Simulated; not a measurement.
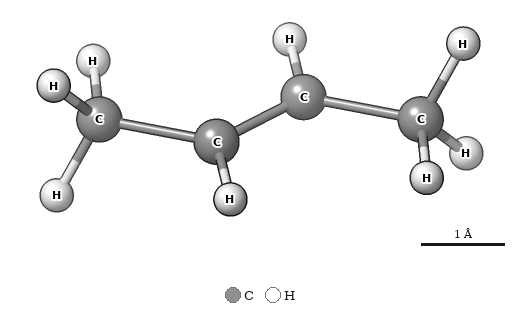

**Figure 1.** The structure as given in the input (ball-and-stick view, seen at a tilt).

Run report: C₄H₈, single-point calculation

The run: single-point calculation of C₄H₈ (trans-2-butene). Method and program: CCSD(T)/3-21G, RHF.

The geometry comes from this level: PBE0-D4/def2-TZVP.

## Input
```yaml
basis:
  gaussian: {orbitals: 3-21G.json}
crystal:
  periodic: [false, false, false]
  atoms:
    - {symbol: C, position_ang: [-1.357520, 1.360870, 0.322360]}
    - {symbol: C, position_ang: [-0.620850, 0.069370, 0.223920]}
    - {symbol: C, position_ang: [0.620880, -0.069360, -0.223820]}
    - {symbol: C, position_ang: [1.357530, -1.360880, -0.322360]}
    - {symbol: H, position_ang: [-2.274070, 1.341310, -0.276210]}
    - {symbol: H, position_ang: [-1.662430, 1.566040, 1.353690]}
    - {symbol: H, position_ang: [-0.744560, 2.196050, -0.022790]}
    - {symbol: H, position_ang: [-1.157810, -0.821560, 0.548900]}
    - {symbol: H, position_ang: [1.157790, 0.821580, -0.548900]}
    - {symbol: H, position_ang: [1.661520, -1.566400, -1.353890]}
    - {symbol: H, position_ang: [2.274590, -1.341100, 0.275400]}
    - {symbol: H, position_ang: [0.744910, -2.195930, 0.023680]}
correlation: {method: ccsd_t, frozen_orbitals: {C: 1, H: 0}}
scf: {omitted_lower_state_checks: [cluster_reference, increment]}
```

Launched with:
```bash
dft run input.yaml --threads 1 --pin off --max-ram 3480MiB --events-out events.jsonl --progress --plain --runs-dir runs
```

## The program's output
```
Functional definition: HF
  name "HF"
  exchange = exact_x
  correlation = 0
these checks for a lower state are left out or cut short: cluster_reference, increment
676 factors; integrals over basis functions are off by at most 9.8e-4 eV
mean field evaluation 1: about -4222.9036 eV, gradient 2.3e1 eV
mean field evaluation 2: about -4222.8765 eV, gradient 2.3e1 eV
mean field evaluation 4: about -4224.4295 eV, gradient 1.9e0 eV
mean field evaluation 8: about -4224.4400 eV, gradient 1.0e-4 eV
mean field -4224.44003011 eV, -155.2453076782 hartree, gradient 1.9e-6 eV, S^2 0.000000; 0 other end points of the search recorded, 0 dependent functions left out
4 core orbitals not correlated: weight in the atoms' cores, before any rotation towards them, 1.000 or more for the frozen orbitals, at most 0.000 for the correlated occupied ones
reference -4224.44003011 eV, -155.2453076782 hartree; 12, 12 occupied and 36, 36 virtual orbitals, 676 factors
second order -9.84692349 eV of doubles, -0.00000000 eV of singles
cycle   1  -10.63608127 eV  change   -7.9e-1 eV  update   7.8e-2
cycle   2  -11.07317993 eV  change   -4.4e-1 eV  update   3.0e-2
cycle   3  -11.14799575 eV  change   -7.5e-2 eV  update   9.9e-3
cycle   4  -11.15347016 eV  change   -5.5e-3 eV  update   3.1e-3
cycle   5  -11.15378932 eV  change   -3.2e-4 eV  update   8.3e-4
cycle   6  -11.15350176 eV  change    2.9e-4 eV  update   2.1e-4
cycle   7  -11.15350782 eV  change   -6.1e-6 eV  update   5.5e-5
cycle   8  -11.15350643 eV  change    1.4e-6 eV  update   1.7e-5
perturbative correction -0.29782884 eV, -0.0109450078 hartree
Total energy: -4235.89136537 eV, -155.6661364872 hartree
Checks for a lower state left out: cluster_reference, increment
```

## Summary

| quantity | value |
| --- | --- |
| outcome | converged |
| total energy | −155.666136 hartree |
| SCF energy | −155.245308 hartree |
| MP2 energy | −155.607175 hartree |
| CCSD energy | −155.655191 hartree |
| correlation energy | −0.420829 hartree |
| (T) correction | −0.010945 hartree |
| basis functions | 52 |
| T1 diagnostic | 0.007 |
| SCF solution under orbital rotations | stable |
| hardware | 1 thread of Arm Neoverse V2, 24 GiB of memory available, shared host |
| wall time | 1.1 s |
| peak memory | 0.12 GiB |
